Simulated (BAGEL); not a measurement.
**ROHF/6-311+G(d,p) (density fitting with qzvpp-jkfit) run of C3HF2 (SMILES C#C[C](F)F)**

What is the vertical doublet–quartet gap of C3HF2 at ROHF/6-311+G** (density fitting with qzvpp-jkfit)? 

The calculation is run with BAGEL 1.2.2.

6 further runs of the same task are left out: 6 that didn't finish.

### 1 Starting point

C3HF2 has 6 atoms, charge 0, and is taken as a doublet. SMILES: `C#C[C](F)F`. The coordinates come from a GFN2-xTB relaxation.

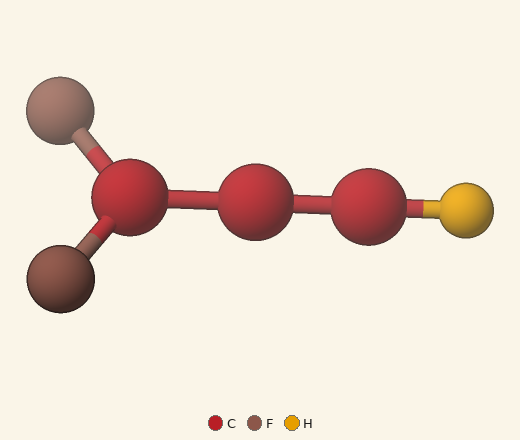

The structure, seen from a chosen angle (carbon red, fluorine brown, hydrogen amber).

### 2 A single-point energy at ROHF/6-311+G(d,p) (density fitting with qzvpp-jkfit)

job.json

```json
{ "bagel" : [

{
  "title" : "molecule",
  "basis" : "6-311+gss.json",
  "df_basis" : "qzvpp-jkfit",
  "angstrom" : "true",
  "geometry" : [
    { "atom" : "C", "xyz" : [      -0.787000,       0.985710,       0.923950 ] },
    { "atom" : "C", "xyz" : [      -0.177700,       0.215580,       0.203790 ] },
    { "atom" : "C", "xyz" : [       0.508240,      -0.635170,      -0.594600 ] },
    { "atom" : "F", "xyz" : [       0.221530,      -1.925470,      -0.736420 ] },
    { "atom" : "F", "xyz" : [       1.551460,      -0.285480,      -1.340610 ] },
    { "atom" : "H", "xyz" : [      -1.316520,       1.644840,       1.543900 ] }
  ]
},

{ "title" : "rohf", "nopen" : 1 },

{ "title" : "print", "file" : "orbitals.molden", "orbitals" : "true" }

]}
```

The basis set 6-311+G** is read from a file made from the Basis Set Exchange's data (not shown).

Run with:

```console
BAGEL_NUM_THREADS=1 BAGEL job.json > job.out
```

The program printed:

```text
* using 1 threads per process

  ===============================================================
  ===============================================================

  *** Geometry ***

  { "atom" : "C", "xyz" : [     -1.487214,      1.862722,      1.746012 ] },
  { "atom" : "C", "xyz" : [     -0.335804,      0.407387,      0.385107 ] },
  { "atom" : "C", "xyz" : [      0.960434,     -1.200297,     -1.123631 ] },
  { "atom" : "F", "xyz" : [      0.418631,     -3.638611,     -1.391632 ] },
  { "atom" : "F", "xyz" : [      2.931834,     -0.539479,     -2.533386 ] },
  { "atom" : "H", "xyz" : [     -2.487862,      3.108297,      2.917548 ] },

  Number of auxiliary basis functions:      397

  Since a DF basis is specified, we compute 2- and 3-index integrals:
    o Being stored without compression. Storage requirement is 0.043 GB

  Number of basis functions:      116
  Number of electrons      :       37

    * METHOD: MOLECULE                             0.19

  *** Open-shell HF ***

  === Nuclear Repulsion ===
   147.4936716753

      * DIIS with orbital gradients will be used.

  === ROHF iteration (6-311+gss.json) ===
      0       -312.72939950          0.04968777           0.12
      1       -312.92109384          0.03167926           0.13
      2       -312.97140018          0.01987910           0.13
      3       -313.00594079          0.00219556           0.12
      4       -313.00678805          0.00112104           0.12
      5       -313.00746031          0.00066531           0.12
      6       -313.00791812          0.00048264           0.13
      7       -313.00824202          0.00032432           0.13
      8       -313.00831970          0.00009591           0.12
      9       -313.00873141          0.00004781           0.13
     10       -313.00871395          0.00002660           0.12
     11       -313.00870511          0.00001215           0.13
     12       -313.00870484          0.00000441           0.13
     13       -313.00871114          0.00000237           0.13
     14       -313.00871310          0.00000176           0.13
     15       -313.00871297          0.00000080           0.13
     16       -313.00871272          0.00000035           0.13
     17       -313.00871228          0.00000021           0.13
     18       -313.00871223          0.00000007           0.13
     19       -313.00871222          0.00000003           0.13
     20       -313.00871221          0.00000001           0.13
     21       -313.00871221          0.00000000           0.13
    * SCF iteration converged.

    * S^2 (ROHF) is 0.7500

    * Permanent dipole moment:
           (    0.431406,    -0.538775,    -0.505571) a.u.

    * METHOD: ROHF                                 2.94

    * METHOD: PRINT                                0.03

  ===============================================================
```

Run time: 3.3 s. Hardware: 1 thread of Arm Neoverse V1, shared host; peak memory 0.13 GiB.

### 3 The quartet at the same level

calc.json

```json
{ "bagel" : [

{
  "title" : "molecule",
  "basis" : "6-311+gss.json",
  "df_basis" : "qzvpp-jkfit",
  "angstrom" : true,
  "geometry" : [
    { "atom" : "C", "xyz" : [   -0.787000,    0.985710,    0.923950 ] },
    { "atom" : "C", "xyz" : [   -0.177700,    0.215580,    0.203790 ] },
    { "atom" : "C", "xyz" : [    0.508240,   -0.635170,   -0.594600 ] },
    { "atom" : "F", "xyz" : [    0.221530,   -1.925470,   -0.736420 ] },
    { "atom" : "F", "xyz" : [    1.551460,   -0.285480,   -1.340610 ] },
    { "atom" : "H", "xyz" : [   -1.316520,    1.644840,    1.543900 ] }
  ]
},
{ "title" : "rohf", "nopen" : 3 },
{ "title" : "print", "file" : "orbitals.molden", "orbitals" : true }

]}
```

The basis set 6-311+G** is read from a file made from the Basis Set Exchange's data (not shown).

Run with:

```console
BAGEL_NUM_THREADS=1 BAGEL calc.json > calc.out
```

The program printed:

```text
* using 1 threads per process

  ===============================================================
  ===============================================================

  *** Geometry ***

  { "atom" : "C", "xyz" : [     -1.487214,      1.862722,      1.746012 ] },
  { "atom" : "C", "xyz" : [     -0.335804,      0.407387,      0.385107 ] },
  { "atom" : "C", "xyz" : [      0.960434,     -1.200297,     -1.123631 ] },
  { "atom" : "F", "xyz" : [      0.418631,     -3.638611,     -1.391632 ] },
  { "atom" : "F", "xyz" : [      2.931834,     -0.539479,     -2.533386 ] },
  { "atom" : "H", "xyz" : [     -2.487862,      3.108297,      2.917548 ] },

  Number of auxiliary basis functions:      397

  Since a DF basis is specified, we compute 2- and 3-index integrals:
    o Being stored without compression. Storage requirement is 0.043 GB

  Number of basis functions:      116
  Number of electrons      :       37

    * METHOD: MOLECULE                             0.19

  *** Open-shell HF ***

  === Nuclear Repulsion ===
   147.4936716753

      * DIIS with orbital gradients will be used.

  === ROHF iteration (6-311+gss.json) ===
      0       -312.58036341          0.04637724           0.15
      1       -312.76007346          0.03037296           0.13
      2       -312.80926678          0.01923723           0.13
      3       -312.84281553          0.00142925           0.13
      4       -312.84386756          0.00070149           0.13
      5       -312.84441486          0.00053045           0.13
      6       -312.84475426          0.00036008           0.13
      7       -312.84495992          0.00022174           0.13
      8       -312.84512186          0.00008359           0.13
      9       -312.84523325          0.00002458           0.13
     10       -312.84527134          0.00000871           0.13
     11       -312.84527331          0.00000384           0.13
     12       -312.84527670          0.00000109           0.13
     13       -312.84527649          0.00000051           0.13
     14       -312.84527669          0.00000031           0.13
     15       -312.84527670          0.00000012           0.13
     16       -312.84527683          0.00000007           0.13
     17       -312.84527687          0.00000006           0.14
     18       -312.84527687          0.00000005           0.13
     19       -312.84527687          0.00000004           0.13
     20       -312.84527688          0.00000003           0.14
     21       -312.84527687          0.00000002           0.13
     22       -312.84527688          0.00000001           0.13
     23       -312.84527687          0.00000001           0.14
    * SCF iteration converged.

    * S^2 (ROHF) is 3.7500

    * Permanent dipole moment:
           (    0.402466,    -0.498373,    -0.469795) a.u.

    * METHOD: ROHF                                 3.31

    * METHOD: PRINT                                0.03

  ===============================================================
```

Run time: 3.9 s. Hardware: 1 thread of Arm Neoverse V1, shared host; peak memory 0.13 GiB.

### 4 What came out

At ROHF/6-311+G** (density fitting with qzvpp-jkfit):

| quantity | value |
| --- | --- |
| doublet: total energy | -313.00871 Eh |
| doublet: dipole moment | 2.17 D |
| doublet: ⟨S²⟩ | 0.750 |
| quartet: total energy | -312.84528 Eh |
| quartet: dipole moment | 2.02 D |
| quartet: ⟨S²⟩ | 3.750 |
| vertical energy of the quartet above the doublet | 4.447 eV |

**Reading.** At this shape the quartet lies 4.45 eV (429 kJ/mol) above the doublet.
